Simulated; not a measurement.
# CH3Cl2In···H2: what the fields show

```xyz
9

In   -0.0108    0.2879    0.0865
Cl    0.1124    0.7308    2.3911
Cl    2.1063    0.3708   -0.9220
C    -1.8369   -0.0340   -0.9799
H    -2.3412   -0.9073   -0.5636
H    -2.4783    0.8407   -0.8606
H    -1.6217   -0.1950   -2.0362
H     0.2601   -2.4441    0.5803
H     0.2081   -2.1657    1.2799
```

Core potentials replace the inner electrons of In.

Level of theory: RKS BHLYP-D4/def2-SVP.

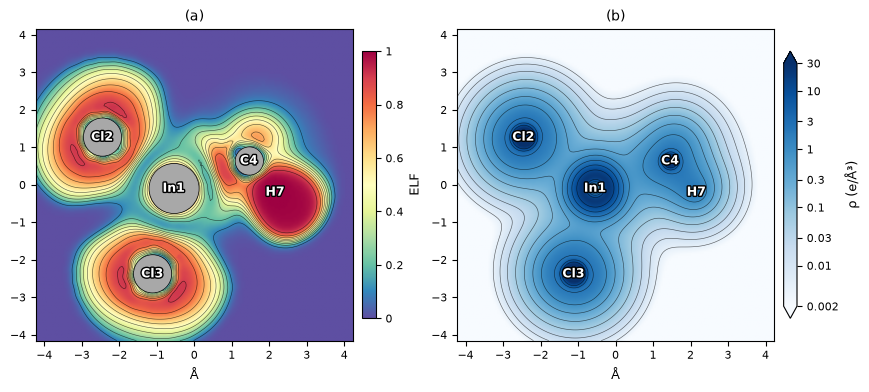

Figure 1. (a) ELF; (b) electron density on the plane of atoms Cl2, In1 and Cl3. Grey discs cover the atomic cores in the ELF map.

**What do the fields say about this system?**

The section cuts through In, Cl, C and H sites.
In1···H7 (2.71 Å): the density falls to about 0.46 e/Å³ on the way; the ELF dips to about 0.20 between them.
C–In (2.14 Å): the density is about 0.66 e/Å³ at the midpoint; the ELF peaks at about 0.90 in the valence shell of C, 0.7 Å from its nucleus, and drops to about 0.15 between the two atoms.
In–Cl (2.35 Å): ρ is about 0.51 e/Å³ halfway; the ELF peaks at about 0.85 in the valence shell of Cl, 0.8 Å from its nucleus, and drops to about 0.15 between the two atoms.
C–H (1.09 Å): the density is about 2 e/Å³ at the midpoint; the ELF climbs to about 1 towards the hydrogen, as it does in any bond to H: an ordinary covalent bond to hydrogen.
The ELF also peaks beside Cl3 and Cl2, away from the bonds: lone-pair regions.

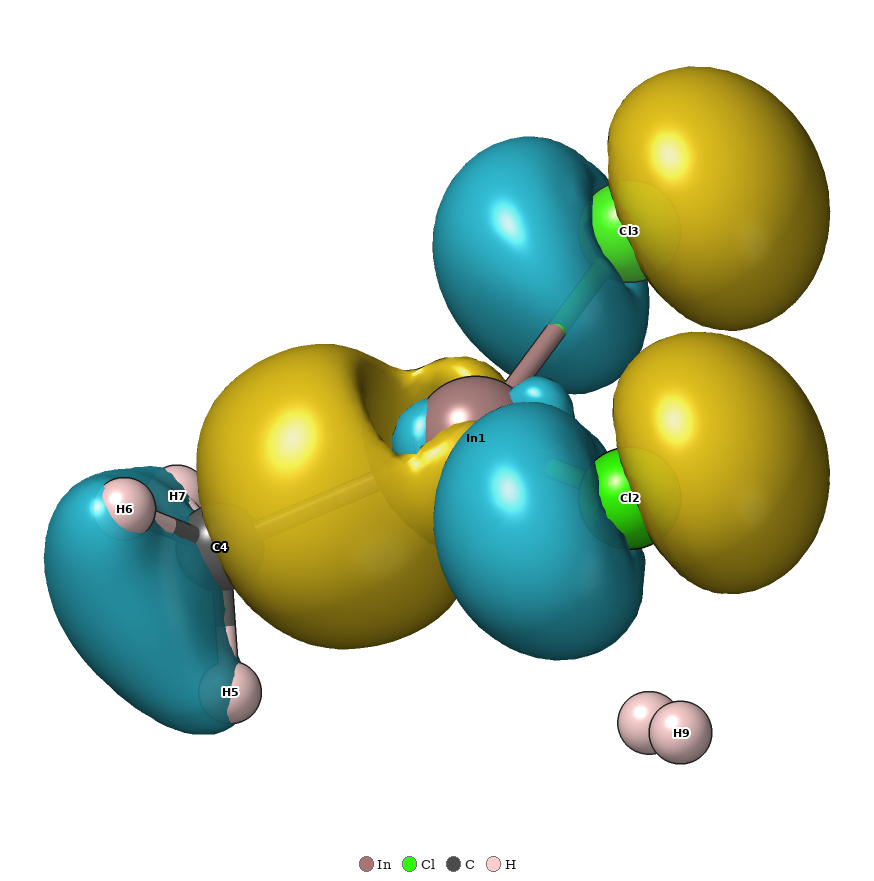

Figure 2. One frontier orbital at ±0.1 Å⁻³ᐟ² (yellow and cyan are the two phases), seen across its widest extent.

**Which orbital is it: HOMO or LUMO?**

The HOMO, at −9.45 eV. Its weight (Hirshfeld) is mainly on Cl3 (about 30 %), Cl2 (about 30 %), C4 (about 20 %) and In1 (about 15 %).

The BHLYP-D4/def2-SVP relaxation behind this (9 atoms in its input) needed 27 s of wall time on 2 threads of Intel Xeon Platinum 8259CL (Skylake/Cascade Lake), with a peak memory of 0.26 GiB. Command: `dft run input.yaml --threads 2 --pin off --max-ram 3072MiB --backend cpu --events-out ev --progress --plain --runs-dir out`. The host was shared with other jobs. The program was a development build.
